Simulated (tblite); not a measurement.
## Geometry relaxation, with input and output: GaH$_{3}$O$_{3}$ (part 1 of 2)

GaH$_{3}$O$_{3}$, SMILES [OH][Ga]([OH])[OH], computed with GFN2-xTB geometry optimisation, gas phase (tblite 0.8.0).

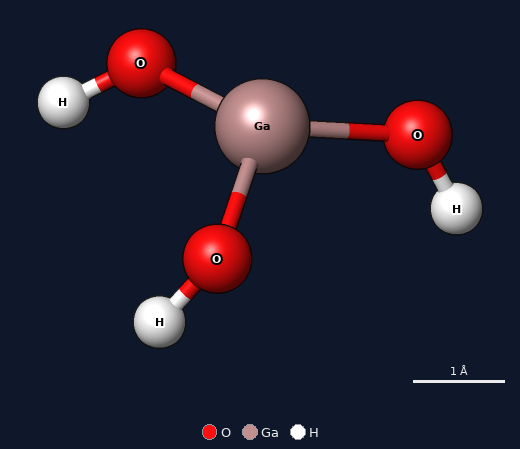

**Figure 1.** The structure as given in the input (ball-and-stick view, seen at a tilt). Sticks mark near contacts. Bond lengths as drawn: Ga–O 1.87 to 1.89 Å and H–O 0.98 to 0.99 Å.

Results in brief

| quantity | value |
| --- | --- |
| outcome | converged |
| total energy | −408.5619 eV |
| hardware | 1 CPU thread, shared host |
| peak memory | 0.17 GiB |

Input
```
{"job": {"kind": "relax", "xc": "GFN2-xTB", "basis": "xTB"}, "charge": 0, "multiplicity": 1}
O     -3.167967    -1.749919     2.313347
Ga    -1.733371    -1.107805     1.272535
O     -1.523449     0.764225     1.245852
O     -1.446874    -1.982552    -0.358250
H     -4.042683    -1.309649     2.408075
H     -1.748128     1.355954     0.488371
H     -1.367920    -1.537112    -1.233696
```

The first line tells a small driver script what to run in tblite; the rest is the geometry in Å.

Launched with:
```bash
OMP_NUM_THREADS=1 python <driver script> task.json out
```

What the program printed
```
step      E/eV     max force
  0    -407.64919    2.214
  1    -407.78765    2.042
  2    -408.14644    1.951
  3    -408.31575    0.806
  4    -408.33862    0.324
  5    -408.34501    0.317
  6    -408.35563    0.410
  7    -408.36433    0.472
  8    -408.37368    0.441
  9    -408.38464    0.428
 10    -408.40507    0.435
 11    -408.42919    0.968
 12    -408.46380    0.498
 13    -408.49412    0.470
 14    -408.50518    0.547
 15    -408.51048    0.277
 16    -408.51666    0.357
 17    -408.52665    0.645
 18    -408.53438    0.414
 19    -408.54204    0.192
 20    -408.54563    0.158
 21    -408.54658    0.205
 22    -408.54795    0.099
 23    -408.54886    0.116
 24    -408.55110    0.171
 25    -408.55310    0.178
 26    -408.55422    0.133
 27    -408.55489    0.100
 28    -408.55572    0.088
 29    -408.55677    0.130
 30    -408.55819    0.155
 31    -408.55977    0.226
 32    -408.56089    0.102
 33    -408.56137    0.107
 34    -408.56161    0.026
 35    -408.56171    0.023
 36    -408.56176    0.028
 37    -408.56182    0.023
 38    -408.56189    0.018
 39    -408.56193    0.015
 40    -408.56195    0.007
```

Trajectory as extended XYZ (Å, eV, eV/Å), 41 frames, from step=0 to step=40
```
7
Properties=species:S:1:pos:R:3:forces:R:3 step=0 energy=-407.64919
O    -3.1680   -1.7499    2.3133    0.3670   0.4190  -0.3550
Ga   -1.7334   -1.1078    1.2725   -1.6980   0.8060  -1.1700
O    -1.5234    0.7642    1.2459   -0.2550  -0.2850  -0.4980
O    -1.4469   -1.9826   -0.3582    0.0060   0.6060   0.1500
H    -4.0427   -1.3096    2.4081    1.2430  -0.2040  -0.2760
H    -1.7481    1.3560    0.4884    0.3480  -1.0450   0.8610
H    -1.3679   -1.5371   -1.2337   -0.0100  -0.2970   1.2890
7
Properties=species:S:1:pos:R:3:forces:R:3 step=1 energy=-407.78765
O    -3.1627   -1.7439    2.3083    0.8100   0.1760  -0.4100
Ga   -1.7576   -1.0963    1.2558   -1.5650   0.7350  -1.0870
O    -1.5271    0.7602    1.2387   -0.0760  -0.7740   0.1670
O    -1.4468   -1.9739   -0.3561   -0.0760   0.2490   0.7960
H    -4.0249   -1.3126    2.4041    0.7090   0.0380  -0.2050
H    -1.7432    1.3410    0.5007    0.1450  -0.4730   0.1690
H    -1.3681   -1.5414   -1.2153    0.0520   0.0490   0.5710
7
Properties=species:S:1:pos:R:3:forces:R:3 step=2 energy=-408.14644
O    -3.1169   -1.7249    2.2806    1.3320  -0.3090  -0.4120
Ga   -1.8726   -1.0421    1.1762   -0.8840   0.2600  -0.5880
O    -1.5373    0.7181    1.2329    0.2160  -1.3800   1.3630
O    -1.4500   -1.9466   -0.3167   -0.2430  -0.4640   1.6960
H    -3.9602   -1.3163    2.3876   -0.4290   0.4380   0.0360
H    -1.7274    1.2921    0.5311   -0.1970   0.8370  -1.1870
H    -1.3660   -1.5471   -1.1555    0.2040   0.6180  -0.9080
7
Properties=species:S:1:pos:R:3:forces:R:3 step=3 energy=-408.31575
O    -3.0693   -1.7146    2.2557    0.6070  -0.3280  -0.1220
Ga   -1.9655   -1.0013    1.1125   -0.3820  -0.1680  -0.2060
O    -1.5427    0.6728    1.2444    0.0780  -0.2190   0.6640
O    -1.4554   -1.9322   -0.2695   -0.1380  -0.3970   0.6650
H    -3.9180   -1.3143    2.3766   -0.3720   0.2660   0.1480
H    -1.7177    1.2675    0.5392    0.0120   0.5490  -0.5900
H    -1.3617   -1.5447   -1.1228    0.1960   0.2980  -0.5600
7
Properties=species:S:1:pos:R:3:forces:R:3 step=4 energy=-408.33862
O    -3.0540   -1.7164    2.2497   -0.0490  -0.1670   0.0700
Ga   -1.9904   -0.9960    1.0964   -0.2190  -0.0940  -0.1260
O    -1.5439    0.6656    1.2518   -0.0330   0.1860   0.2260
O    -1.4580   -1.9333   -0.2554   -0.0380  -0.2110  -0.0690
H    -3.9120   -1.3115    2.3766    0.0730   0.0220   0.1170
H    -1.7138    1.2670    0.5370    0.1210   0.2390  -0.1820
H    -1.3582   -1.5422   -1.1199    0.1460   0.0250  -0.0370
7
Properties=species:S:1:pos:R:3:forces:R:3 step=5 energy=-408.34501
O    -3.0521   -1.7194    2.2497   -0.1110  -0.1510   0.0820
Ga   -1.9997   -0.9963    1.0907   -0.1540  -0.0180  -0.0960
O    -1.5449    0.6675    1.2568   -0.1120   0.2950  -0.0170
O    -1.4591   -1.9368   -0.2541   -0.0260  -0.1490  -0.2020
H    -3.9089   -1.3108    2.3785    0.0940   0.0010   0.1250
H    -1.7108    1.2706    0.5339    0.1730   0.0560   0.0400
H    -1.3549   -1.5416   -1.1192    0.1360  -0.0330   0.0670
7
Properties=species:S:1:pos:R:3:forces:R:3 step=6 energy=-408.35563
O    -3.0492   -1.7287    2.2510   -0.2260  -0.0780   0.0750
Ga   -2.0202   -0.9963    1.0779   -0.0140   0.1290  -0.0380
O    -1.5496    0.6767    1.2649   -0.2230   0.2300  -0.2560
O    -1.4620   -1.9468   -0.2548   -0.0250  -0.0180  -0.3370
H    -3.9022   -1.3087    2.3849    0.1600  -0.0550   0.1370
H    -1.7012    1.2776    0.5298    0.2080  -0.0910   0.2280
H    -1.3459   -1.5406   -1.1173    0.1200  -0.1170   0.1900
7
Properties=species:S:1:pos:R:3:forces:R:3 step=7 energy=-408.36433
O    -3.0491   -1.7392    2.2530   -0.1790  -0.0270   0.0010
Ga   -2.0395   -0.9938    1.0652    0.0810   0.1620   0.0170
O    -1.5576    0.6865    1.2705   -0.2860   0.1060  -0.3600
O    -1.4656   -1.9572   -0.2589   -0.0600   0.0730  -0.2680
H    -3.8943   -1.3072    2.3936    0.1130  -0.0540   0.1640
H    -1.6893    1.2849    0.5272    0.2100  -0.1320   0.2870
H    -1.3350   -1.5407   -1.1143    0.1220  -0.1270   0.1580
7
Properties=species:S:1:pos:R:3:forces:R:3 step=8 energy=-408.37368
O    -3.0505   -1.7517    2.2545   -0.0890   0.0380  -0.1050
Ga   -2.0588   -0.9891    1.0520    0.1400   0.1100   0.0680
O    -1.5709    0.6968    1.2728   -0.3070  -0.0940  -0.3030
O    -1.4712   -1.9681   -0.2655   -0.1130   0.1520  -0.1110
H    -3.8854   -1.3058    2.4066    0.0550  -0.0430   0.1900
H    -1.6731    1.2930    0.5267    0.1810  -0.0590   0.1940
H    -1.3205   -1.5420   -1.1109    0.1330  -0.1050   0.0670
7
Properties=species:S:1:pos:R:3:forces:R:3 step=9 energy=-408.38464
O    -3.0534   -1.7646    2.2538    0.0240   0.0980  -0.2170
Ga   -2.0761   -0.9828    1.0397    0.1540  -0.0120   0.0990
O    -1.5912    0.7049    1.2714   -0.2990  -0.2580  -0.1650
O    -1.4798   -1.9773   -0.2737   -0.1710   0.2020   0.0800
H    -3.8756   -1.3048    2.4248   -0.0070  -0.0190   0.2110
H    -1.6524    1.3028    0.5277    0.1500   0.0480   0.0420
H    -1.3019   -1.5449   -1.1075    0.1490  -0.0590  -0.0510
7
Properties=species:S:1:pos:R:3:forces:R:3 step=10 energy=-408.40507
O    -3.0586   -1.7851    2.2476    0.0980   0.2130  -0.3400
Ga   -2.1032   -0.9728    1.0203    0.1390  -0.2270   0.1230
O    -1.6342    0.7138    1.2652   -0.2840  -0.2990  -0.0800
O    -1.4993   -1.9890   -0.2868   -0.2190   0.2970   0.2290
H    -3.8580   -1.3037    2.4623   -0.0140  -0.0190   0.2180
H    -1.6119    1.3214    0.5303    0.1270   0.0700  -0.0380
H    -1.2651   -1.5516   -1.1026    0.1530  -0.0360  -0.1120
7
Properties=species:S:1:pos:R:3:forces:R:3 step=11 energy=-408.42919
O    -3.0707   -1.8254    2.2232   -0.1930   0.6450  -0.3280
Ga   -2.1612   -0.9542    0.9790    0.0920  -0.6250   0.1360
O    -1.7450    0.7274    1.2439    0.0220   0.5100  -0.7390
O    -1.5511   -2.0056   -0.3142   -0.0280   0.6830  -0.0970
H    -3.8151   -1.3029    2.5565    0.3570  -0.2660   0.0410
H    -1.5125    1.3636    0.5392   -0.1660  -0.6780   0.6710
H    -1.1748   -1.5698   -1.0913   -0.0830  -0.2690   0.3150
7
Properties=species:S:1:pos:R:3:forces:R:3 step=12 energy=-408.46380
O    -3.0731   -1.8058    2.2177    0.0790   0.2760  -0.3220
Ga   -2.1318   -0.9623    0.9987   -0.0130  -0.4970   0.0220
O    -1.7344    0.7162    1.2309   -0.1640   0.0420   0.0160
O    -1.5468   -1.9859   -0.3092   -0.1390   0.3060   0.1770
H    -3.8238   -1.3071    2.5455    0.0750  -0.0230   0.1430
H    -1.5305    1.3496    0.5467    0.0760  -0.0610  -0.0230
H    -1.1901   -1.5715   -1.0941    0.0850  -0.0420  -0.0140
7
Properties=species:S:1:pos:R:3:forces:R:3 step=13 energy=-408.49412
O    -3.0823   -1.8061    2.1899   -0.1360   0.2430  -0.0880
Ga   -2.1411   -0.9640    0.9908   -0.0790  -0.4280  -0.0580
O    -1.8000    0.7132    1.2002    0.0030   0.4630  -0.0800
O    -1.5787   -1.9693   -0.3194    0.0560   0.2080  -0.1130
H    -3.8009   -1.3121    2.5985    0.2470  -0.0860   0.0030
H    -1.4823    1.3585    0.5636   -0.0470  -0.3070   0.1550
H    -1.1451   -1.5871   -1.0873   -0.0430  -0.0920   0.1820
7
Properties=species:S:1:pos:R:3:forces:R:3 step=14 energy=-408.50518
O    -3.0877   -1.8016    2.1710   -0.2910   0.1290   0.1140
Ga   -2.1490   -0.9719    0.9842   -0.0440  -0.0790  -0.0580
O    -1.8380    0.7164    1.1831    0.0870   0.5210  -0.1440
O    -1.5965   -1.9558   -0.3241    0.2170   0.0760  -0.3690
H    -3.7837   -1.3159    2.6291    0.3090  -0.0970  -0.0750
H    -1.4557    1.3588    0.5742   -0.1430  -0.4340   0.2360
H    -1.1199   -1.5968   -1.0813   -0.1350  -0.1160   0.2970
7
Properties=species:S:1:pos:R:3:forces:R:3 step=15 energy=-408.51048
O    -3.0894   -1.7947    2.1665   -0.1540  -0.0950   0.0660
Ga   -2.1486   -0.9790    0.9839    0.0020   0.2140  -0.0450
O    -1.8398    0.7203    1.1822   -0.0990   0.1070   0.1030
O    -1.5956   -1.9490   -0.3242    0.1110  -0.1090  -0.2290
H    -3.7785   -1.3174    2.6303    0.1160   0.0500   0.0480
H    -1.4577    1.3514    0.5760    0.0230  -0.1590  -0.0270
H    -1.1208   -1.5986   -1.0784    0.0000  -0.0070   0.0840
7
Properties=species:S:1:pos:R:3:forces:R:3 step=16 energy=-408.51666
O    -3.0947   -1.7972    2.1594   -0.1640  -0.1040   0.0720
Ga   -2.1593   -0.9792    0.9754    0.0270   0.2950  -0.0260
O    -1.8612    0.7281    1.1788    0.0090   0.1840  -0.0690
O    -1.6024   -1.9480   -0.3317    0.0980  -0.1180  -0.1920
H    -3.7647   -1.3180    2.6486    0.1170   0.0530   0.0360
H    -1.4423    1.3505    0.5790   -0.0970  -0.3190   0.1280
H    -1.1057   -1.6032   -1.0732    0.0100   0.0090   0.0520
7
Properties=species:S:1:pos:R:3:forces:R:3 step=17 energy=-408.52665
O    -3.1071   -1.8049    2.1446   -0.2260  -0.0080   0.1010
Ga   -2.1855   -0.9730    0.9541    0.0560   0.3240   0.0340
O    -1.9047    0.7481    1.1736    0.1990   0.2050  -0.3130
O    -1.6148   -1.9492   -0.3478    0.1140  -0.0250  -0.1660
H    -3.7319   -1.3169    2.6877    0.1910  -0.0110  -0.0530
H    -1.4135    1.3405    0.5861   -0.2980  -0.4760   0.3190
H    -1.0729   -1.6114   -1.0621   -0.0360  -0.0100   0.0780
7
Properties=species:S:1:pos:R:3:forces:R:3 step=18 energy=-408.53438
O    -3.1127   -1.8077    2.1408   -0.0930  -0.0170  -0.0470
Ga   -2.1973   -0.9646    0.9444    0.0540   0.1800   0.0630
O    -1.9146    0.7562    1.1763    0.1080   0.0390  -0.2240
O    -1.6142   -1.9518   -0.3538   -0.0130   0.0110   0.0310
H    -3.7163   -1.3147    2.6978    0.0920   0.0530   0.0270
H    -1.4105    1.3280    0.5876   -0.1980  -0.3040   0.1980
H    -1.0647   -1.6123   -1.0569    0.0510   0.0390  -0.0470
7
Properties=species:S:1:pos:R:3:forces:R:3 step=19 energy=-408.54204
O    -3.1245   -1.8084    2.1237   -0.1730   0.0750   0.0390
Ga   -2.2144   -0.9523    0.9299    0.0340   0.0250   0.0810
O    -1.9463    0.7652    1.1689    0.0640  -0.0380  -0.1320
O    -1.6221   -1.9466   -0.3629    0.0210   0.0810   0.0130
H    -3.6848   -1.3120    2.7270    0.1700  -0.0270  -0.0840
H    -1.3973    1.3046    0.5972   -0.1140  -0.1290   0.0830
H    -1.0410   -1.6174   -1.0475   -0.0010   0.0140   0.0000
7
Properties=species:S:1:pos:R:3:forces:R:3 step=20 energy=-408.54563
O    -3.1337   -1.8035    2.1142   -0.0660  -0.0300  -0.0590
Ga   -2.2154   -0.9463    0.9285   -0.0120  -0.1060   0.0650
O    -1.9597    0.7640    1.1629   -0.0820  -0.1030   0.0680
O    -1.6244   -1.9386   -0.3653    0.0010   0.0540   0.0440
H    -3.6681   -1.3109    2.7374    0.0630   0.0650   0.0170
H    -1.3965    1.2877    0.6027    0.0760   0.0880  -0.1070
H    -1.0326   -1.6193   -1.0442    0.0200   0.0320  -0.0270
7
Properties=species:S:1:pos:R:3:forces:R:3 step=21 energy=-408.54658
O    -3.1477   -1.8012    2.0998   -0.1700   0.0290   0.1050
Ga   -2.2214   -0.9435    0.9238   -0.0410  -0.1190   0.0510
O    -1.9886    0.7686    1.1531    0.1160   0.0600  -0.0790
O    -1.6319   -1.9293   -0.3735    0.0790   0.0630  -0.0300
H    -3.6437   -1.3101    2.7614    0.1550  -0.0260  -0.1320
H    -1.3835    1.2731    0.6100   -0.0850  -0.0170   0.0390
H    -1.0136   -1.6246   -1.0383   -0.0530   0.0090   0.0460
7
Properties=species:S:1:pos:R:3:forces:R:3 step=22 energy=-408.54795
O    -3.1475   -1.8010    2.1035   -0.0700  -0.0660  -0.0230
Ga   -2.2159   -0.9475    0.9291   -0.0370  -0.0690   0.0380
O    -1.9806    0.7668    1.1548    0.0230  -0.0320  -0.0010
O    -1.6290   -1.9297   -0.3716    0.0300   0.0280   0.0200
H    -3.6495   -1.3096    2.7542    0.0600   0.0690   0.0010
H    -1.3883    1.2768    0.6074   -0.0040   0.0360  -0.0330
H    -1.0195   -1.6227   -1.0411   -0.0030   0.0340  -0.0020
```

Timing: the GFN2-xTB geometry optimisation behind this (7 atoms in its input) took 0.28 s (wall time) on one thread of Arm Neoverse V1. The machine was shared with other jobs.
